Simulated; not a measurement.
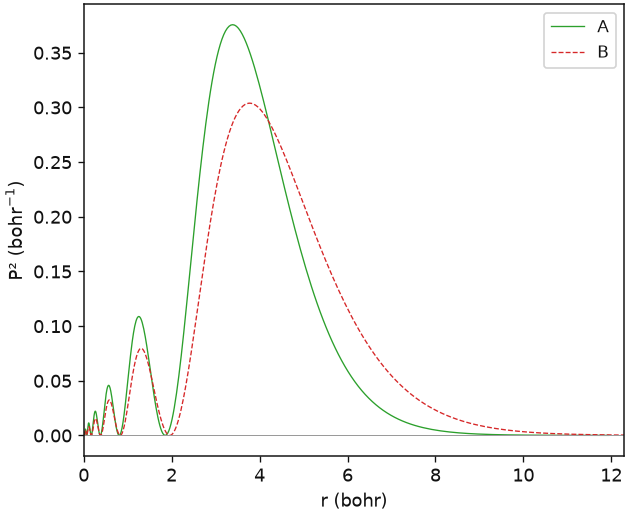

Two nuclei with the same 88 electrons, [Rn] 7s2, were computed: Ac⁺; Ra. Theory: scalar-relativistic Kohn-Sham, LB94 model potential, spin-polarised, spherical densities, finite nucleus (computed with the in-house radial solver).

The plot shows P² of the 7s up orbital in both runs (large components where relativistic).

> Which curve belongs to which run?

A is Ac⁺ (⟨r⟩ = 3.76 bohr, eigenvalue −12.9 eV); B is Ra (⟨r⟩ = 4.39 bohr, eigenvalue −6.07 eV). The larger nuclear charge pulls the orbital in.

Run times: of two timed runs behind this, the shorter took 15 s of wall time and the longer 18 s, on one thread (processor not recorded).
